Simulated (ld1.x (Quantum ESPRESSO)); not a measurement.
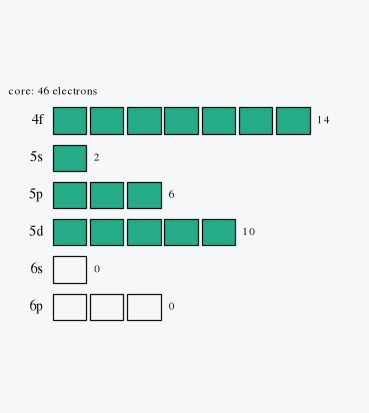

Fig. 1: The valence shells of the reference configuration: a box for each of the 2l + 1 orbitals, shaded by the share of the shell that is filled, with the electron count at the right.

## Pseudopotential generation for Pt (part 1 of 2)

Platinum (Pt, Z = 78), core [Kr] 4d10, reference valence 4f14 5s2 5p6 5d10 6s0 6p0, valence charge 32. Computed at this level: PAW potential, LDA (PZ), scalar-relativistic, made with ld1.x (Quantum ESPRESSO) 7.5.

### Input
```
 &input
   title='Pt', zed=78., rel=1, dft='PZ', iswitch=3,
   config='[Xe] 4f14 5d10 6s0 6p0',
   nld=4, rlderiv=2.50, eminld=-9.0, emaxld=5.0, deld=0.04
 /
 &inputp
   pseudotype=3, lpaw=.true., tm=.true., lloc=-1, rcloc=0.70,
   nlcc=.true., new_core_ps=.true., rcore=0.85,
   which_augfun='BESSEL', rmatch_augfun=0.55,
   file_pseudopw='Pt.UPF', file_wfcaegen='ae.wfc', file_wfcncgen='nc.wfc', file_beta='beta', file_chi='chi', file_wfcusgen='us.wfc'
 /
8
5S  1  0   2.00   0.00  1.45  2.00  0.0
6S  2  0   0.00   0.00  1.45  2.00  0.0
5P  2  1   6.00   0.00  1.75  1.90  0.0
6P  3  1   0.00   0.00  1.75  1.90  0.0
5D  3  2  10.00   0.00  1.95  2.30  0.0
5D  3  2   0.00   2.10  1.95  2.30  0.0
4F  4  3  14.00   0.00  0.80  0.90  0.0
4F  4  3   0.00  -4.25  0.80  0.90  0.0
 &test
   configts(1)='4f14 5s2 5p6 5d10 6s0 6p0'
 /
```

### Input of the test run
```
 &input
   title='Pt', zed=78., rel=1, dft='PZ', iswitch=2,
   config='[Xe] 4f14 5d10 6s0 6p0'
 /
 &test
   file_pseudo='Pt.UPF', nconf=10,
   configts(1)='4f14 5s2 5p6 5d10 6s0 6p0',
   configts(2)='4f14 5s2 5p6 5d9 6s1 6p0',
   configts(3)='4f14 5s2 5p6 5d9 6s0 6p0',
   configts(4)='4f14 5s2 5p6 5d8 6s0 6p0',
   configts(5)='4f14 5s2 5p6 5d9 6s0 6p1',
   configts(6)='4f14 5s2 5p6 5d9 6s0.5 6p0',
   configts(7)='4f14 5s2 5p6 5d8 6s1 6p1',
   configts(8)='4f14 5s2 5p6 5d7 6s0 6p0',
   configts(9)='4f14 5s2 5p6 5d9 6s1 6p0', lsdts(9)=1,
   configts(10)='4f14 5s2 5p6 5d9 6s0 6p0', lsdts(10)=1
 /
```

Hardware: 1 CPU thread, shared host.

Run as:
```bash
ld1.x < Pt.in > Pt.out
```

### The program's output
```
     Program LD1 v.7.5
     --------------------------- All-electron run ----------------------------

     Pt
     scalar relativistic calculation

     atomic number is 78.00
     dft =PZ   lsd =0 sic =0 latt =0  beta=0.20 tr2=1.0E-14
     Exchange-correlation= PZ
                           (   1   1   0   0   0   0   0)
     mesh =1277 r(mesh) =  98.81913 a.u. xmin = -7.00 dx = 0.01250
     1 Ry =  13.60569312 eV, c = 137.03599908

     n l     nl                  e(Ry)          e(Ha)          e(eV)
     1 0     1S 1( 2.00)     -5760.3308     -2880.1654    -78373.2929
     2 0     2S 1( 2.00)     -1011.8802      -505.9401    -13767.3313
     2 1     2P 1( 6.00)      -877.1770      -438.5885    -11934.6006
     3 0     3S 1( 2.00)      -237.5208      -118.7604     -3231.6345
     3 1     3P 1( 6.00)      -198.3034       -99.1517     -2698.0555
     4 0     4S 1( 2.00)       -50.8512       -25.4256      -691.8660
     4 1     4P 1( 6.00)       -37.9872       -18.9936      -516.8415
     3 2     3D 1(10.00)      -155.7266       -77.8633     -2118.7690
     5 0     5S 1( 2.00)        -7.3372        -3.6686       -99.8276
     5 1     5P 1( 6.00)        -3.9714        -1.9857       -54.0338
     4 2     4D 1(10.00)       -22.3688       -11.1844      -304.3435
     4 3     4F 1(14.00)        -5.0031        -2.5016       -68.0711
     5 2     5D 1(10.00)        -0.3472        -0.1736        -4.7243
     6 0     6S 1( 0.00)        -0.3835        -0.1918        -5.2183
     6 1     6P 1( 0.00)        -0.0473        -0.0237        -0.6440

     final scf error:  9.0E-15 reached in  32 iterations

     Etot =  -36806.482475 Ry,  -18403.241237 Ha, -500777.705489 eV

     Ekin =   41049.306183 Ry,   20524.653092 Ha,  558504.262841 eV
     Encl =  -91504.588147 Ry,  -45752.294073 Ha,-1244983.345670 eV
     Eh   =   14336.923496 Ry,    7168.461748 Ha,  195063.781421 eV
     Exc  =    -688.124008 Ry,    -344.062004 Ha,   -9362.404080 eV

     normalization and overlap integrals

     s(1S/1S) =  1.000000  <r> =   0.0172  <r2> =    0.0004  r(max) =   0.0106
     s(2S/2S) =  1.000000  <r> =   0.0724  <r2> =    0.0062  r(max) =   0.0612
     s(2P/2P) =  1.000000  <r> =   0.0652  <r2> =    0.0052  r(max) =   0.0507
     s(3S/3S) =  1.000000  <r> =   0.1872  <r2> =    0.0401  r(max) =   0.1726
     s(3P/3P) =  1.000000  <r> =   0.1883  <r2> =    0.0411  r(max) =   0.1726
     s(4S/4S) =  1.000000  <r> =   0.4153  <r2> =    0.1947  r(max) =   0.3890
     s(4P/4P) =  1.000000  <r> =   0.4422  <r2> =    0.2223  r(max) =   0.4089
     s(3D/3D) =  1.000000  <r> =   0.1705  <r2> =    0.0340  r(max) =   0.1396
     s(5S/5S) =  1.000000  <r> =   0.9523  <r2> =    1.0188  r(max) =   0.8657
     s(5P/5P) =  1.000000  <r> =   1.1071  <r2> =    1.3903  r(max) =   0.9810
     s(4D/4D) =  1.000000  <r> =   0.4685  <r2> =    0.2538  r(max) =   0.4193
     s(4F/4F) =  1.000000  <r> =   0.5163  <r2> =    0.3250  r(max) =   0.3842
     s(5D/5D) =  1.000000  <r> =   1.7722  <r2> =    3.8878  r(max) =   1.2754
     s(6S/6S) =  1.000000  <r> =   2.9998  <r2> =   10.3951  r(max) =   2.4432
     s(6P/6P) =  1.000000  <r> =   5.2294  <r2> =   33.5479  r(max) =   3.7840

     ------------------------ End of All-electron run ------------------------

     --------------------- Generating PAW atomic setup --------------------

      Generating local potential from pseudized AE potential:
      Matching radius rcloc =   0.7000

      Local pseudo, rcloc= 0.700 Estimated cut-off energy=    50.41 Ry

      Computing core charge for nlcc:

       r > 0.85 : true rho core
      Core charge pseudized with two Bessel functions
      Integrated core pseudo-charge :  12.66
      Wfc-us  5S rcutus= 2.000  Estimated cut-off energy=    14.81 Ry
      Wfc-us  6S rcutus= 2.000  Estimated cut-off energy=    29.96 Ry
      Wfc-us  5P rcutus= 1.903  Estimated cut-off energy=    24.05 Ry
      Wfc-us  6P rcutus= 1.903  Estimated cut-off energy=    44.68 Ry
      Wfc-us  5D rcutus= 2.324  Estimated cut-off energy=    21.67 Ry
      Wfc-us  5D rcutus= 2.324  Estimated cut-off energy=    40.11 Ry
      Wfc-us  4F rcutus= 0.899  Estimated cut-off energy=   200.32 Ry
      Wfc-us  4F rcutus= 0.899  Estimated cut-off energy=   212.62 Ry

     Required augmentation: BESSEL   radius:    0.550000
     Suggested rho cutoff for augmentation: 507.38 Ry

     Estimated PAW energy =-1654.146310 Ryd

     The PAW screened D coefficients
    10.83945    20.39485     0.00000     0.00000     0.00000     0.00000
     0.00000     0.00000
    20.39485    25.62901     0.00000     0.00000     0.00000     0.00000
     0.00000     0.00000
     0.00000     0.00000     2.90673     3.43355     0.00000     0.00000
     0.00000     0.00000
     0.00000     0.00000     3.43355     2.07087     0.00000     0.00000
     0.00000     0.00000
     0.00000     0.00000     0.00000     0.00000     0.01393     1.35493
     0.00000     0.00000
     0.00000     0.00000     0.00000     0.00000     1.35493     1.86479
     0.00000     0.00000
     0.00000     0.00000     0.00000     0.00000     0.00000     0.00000
    -6.89722    -3.53390
     0.00000     0.00000     0.00000     0.00000     0.00000     0.00000
    -3.53390    -1.80658

     The PAW descreened D coefficients (US)
    56.11386   -37.73261     0.00000     0.00000     0.00000     0.00000
     0.00000     0.00000
   -37.73261   -47.19966     0.00000     0.00000     0.00000     0.00000
     0.00000     0.00000
     0.00000     0.00000    40.89066   -16.69701     0.00000     0.00000
     0.00000     0.00000
     0.00000     0.00000   -16.69701   -12.48949     0.00000     0.00000
     0.00000     0.00000
     0.00000     0.00000     0.00000     0.00000    44.51762   -21.83500
     0.00000     0.00000
     0.00000     0.00000     0.00000     0.00000   -21.83500   -96.16446
     0.00000     0.00000
     0.00000     0.00000     0.00000     0.00000     0.00000     0.00000
    77.30437    41.49097
     0.00000     0.00000     0.00000     0.00000     0.00000     0.00000
    41.49097    22.30550

     ------------------- End of pseudopotential generation -------------------

     --------------------------- All-electron run ----------------------------

     Pt
     scalar relativistic calculation

     atomic number is 78.00
     dft = SLA  PZ   NOGX NOGC   lsd =0 sic =0 latt =0  beta=0.20 tr2=1.0E-14
     Exchange-correlation=  SLA  PZ   NOGX NOGC
                           (   1   1   0   0   0   0   0)
     mesh =1277 r(mesh) =  98.81913 a.u. xmin = -7.00 dx = 0.01250
     1 Ry =  13.60569312 eV, c = 137.03599908

     n l     nl                  e(Ry)          e(Ha)          e(eV)
     1 0     1S 1( 2.00)     -5760.3308     -2880.1654    -78373.2929
     2 0     2S 1( 2.00)     -1011.8802      -505.9401    -13767.3313
     2 1     2P 1( 6.00)      -877.1770      -438.5885    -11934.6006
     3 0     3S 1( 2.00)      -237.5208      -118.7604     -3231.6345
     3 1     3P 1( 6.00)      -198.3034       -99.1517     -2698.0555
     4 0     4S 1( 2.00)       -50.8512       -25.4256      -691.8660
     4 1     4P 1( 6.00)       -37.9872       -18.9936      -516.8415
     3 2     3D 1(10.00)      -155.7266       -77.8633     -2118.7690
     5 0     5S 1( 2.00)        -7.3372        -3.6686       -99.8276
     5 1     5P 1( 6.00)        -3.9714        -1.9857       -54.0338
     4 2     4D 1(10.00)       -22.3688       -11.1844      -304.3435
     4 3     4F 1(14.00)        -5.0031        -2.5016       -68.0711
     5 2     5D 1(10.00)        -0.3472        -0.1736        -4.7243
     6 0     6S 1( 0.00)        -0.3835        -0.1918        -5.2183
     6 1     6P 1( 0.00)        -0.0473        -0.0237        -0.6440

     final scf error:  9.0E-15 reached in  32 iterations

     Etot =  -36806.482475 Ry,  -18403.241237 Ha, -500777.705489 eV

     Ekin =   41049.306183 Ry,   20524.653092 Ha,  558504.262841 eV
     Encl =  -91504.588147 Ry,  -45752.294073 Ha,-1244983.345670 eV
     Eh   =   14336.923496 Ry,    7168.461748 Ha,  195063.781421 eV
     Exc  =    -688.124008 Ry,    -344.062004 Ha,   -9362.404080 eV

     normalization and overlap integrals

     s(1S/1S) =  1.000000  <r> =   0.0172  <r2> =    0.0004  r(max) =   0.0106
     s(2S/2S) =  1.000000  <r> =   0.0724  <r2> =    0.0062  r(max) =   0.0612
     s(2P/2P) =  1.000000  <r> =   0.0652  <r2> =    0.0052  r(max) =   0.0507
     s(3S/3S) =  1.000000  <r> =   0.1872  <r2> =    0.0401  r(max) =   0.1726
     s(3P/3P) =  1.000000  <r> =   0.1883  <r2> =    0.0411  r(max) =   0.1726
     s(4S/4S) =  1.000000  <r> =   0.4153  <r2> =    0.1947  r(max) =   0.3890
     s(4P/4P) =  1.000000  <r> =   0.4422  <r2> =    0.2223  r(max) =   0.4089
     s(3D/3D) =  1.000000  <r> =   0.1705  <r2> =    0.0340  r(max) =   0.1396
     s(5S/5S) =  1.000000  <r> =   0.9523  <r2> =    1.0188  r(max) =   0.8657
     s(5P/5P) =  1.000000  <r> =   1.1071  <r2> =    1.3903  r(max) =   0.9810
     s(4D/4D) =  1.000000  <r> =   0.4685  <r2> =    0.2538  r(max) =   0.4193
     s(4F/4F) =  1.000000  <r> =   0.5163  <r2> =    0.3250  r(max) =   0.3842
     s(5D/5D) =  1.000000  <r> =   1.7722  <r2> =    3.8878  r(max) =   1.2754
     s(6S/6S) =  1.000000  <r> =   2.9998  <r2> =   10.3951  r(max) =   2.4432
     s(6P/6P) =  1.000000  <r> =   5.2294  <r2> =   33.5479  r(max) =   3.7840

     ------------------------ End of All-electron run ------------------------

     Computing logarithmic derivative in   2.48945
     Computing logarithmic derivative in   2.48945
     Computing the partial wave expansion
     R is outside the sphere for l=    0 j= 0.00
     R is outside the sphere for l=    0 j= 0.00
     R is outside the sphere for l=    1 j= 0.00
     R is outside the sphere for l=    1 j= 0.00
     R is outside the sphere for l=    2 j= 0.00
     R is outside the sphere for l=    2 j= 0.00
     R is outside the sphere for l=    3 j= 0.00
     R is outside the sphere for l=    3 j= 0.00

     ---------------------- Testing the pseudopotential ----------------------

     Pt
     scalar relativistic calculation

     atomic number is 78.00   valence charge is 32.00
     dft = SLA  PZ   NOGX NOGC   lsd =0 sic =0 latt =0  beta=0.20 tr2=1.0E-14
     mesh =1277 r(mesh) =  98.81913 xmin = -7.00 dx = 0.01250

     n l     nl             e AE (Ry)        e PS (Ry)    De AE-PS (Ry)
     4 3     4F   1(14.00)       -5.00314       -5.00293       -0.00021
     1 0     5S   1( 2.00)       -7.33719       -7.33707       -0.00012
     2 1     5P   1( 6.00)       -3.97141       -3.97131       -0.00010
     3 2     5D   1(10.00)       -0.34723       -0.34719       -0.00004
     2 0     6S   1( 0.00)       -0.38354       -0.38356        0.00002
     3 1     6P   1( 0.00)       -0.04734       -0.04735        0.00001

     eps = 1.7E-15  iter = 21

     Etot =  -36806.482475 Ry,  -18403.241237 Ha, -500777.705489 eV
     Etotps = -1654.146659 Ry,    -827.073329 Ha,  -22505.811822 eV

     Ekin =    1741.679492 Ry,     870.839746 Ha,   23696.756692 eV
     Encl =   -3688.654210 Ry,   -1844.327105 Ha,  -50186.697223 eV
     Ehrt =     980.952680 Ry,     490.476340 Ha,   13346.541128 eV
     Ecxc =    -688.124621 Ry,    -344.062310 Ha,   -9362.412418 eV
     (Ecc =     -41.098191 Ry,     -20.549095 Ha,    -559.169369 eV)

     ---------------------- End of pseudopotential test ----------------------
```

### Output of the test run (extracts)
```
     ---------------------- Testing the pseudopotential ----------------------

     Pt
     scalar relativistic calculation

     atomic number is 78.00   valence charge is 32.00
     dft =SLA  PZ   NOGX NOGC   lsd =0 sic =0 latt =0  beta=0.20 tr2=1.0E-14
     mesh =1277 r(mesh) =  98.81913 xmin = -7.00 dx = 0.01250

     n l     nl             e AE (Ry)        e PS (Ry)    De AE-PS (Ry)
     4 3     4F   1(14.00)       -5.00314       -5.00293       -0.00021
     1 0     5S   1( 2.00)       -7.33719       -7.33707       -0.00012
     2 1     5P   1( 6.00)       -3.97141       -3.97131       -0.00010
     3 2     5D   1(10.00)       -0.34723       -0.34719       -0.00004
     2 0     6S   1( 0.00)       -0.38354       -0.38356        0.00002
     3 1     6P   1( 0.00)       -0.04734       -0.04735        0.00001

     eps = 7.9E-15  iter = 21

     Etot =  -36806.482475 Ry,  -18403.241237 Ha, -500777.705488 eV
     Etotps = -1654.146655 Ry,    -827.073327 Ha,  -22505.811766 eV

     Ekin =    1741.679325 Ry,     870.839662 Ha,   23696.754414 eV
     Encl =   -3688.654005 Ry,   -1844.327003 Ha,  -50186.694432 eV
     Ehrt =     980.952640 Ry,     490.476320 Ha,   13346.540590 eV
     Ecxc =    -688.124615 Ry,    -344.062307 Ha,   -9362.412338 eV
     (Ecc =     -41.098191 Ry,     -20.549095 Ha,    -559.169369 eV)

     ---------------------- End of pseudopotential test ----------------------
```

(Continued in part 2.) Outcome of the run: generated, but the overlap operator is not positive, so unusable.

Timing: the run behind this needed 4.1 s of wall time on one thread (processor not recorded).
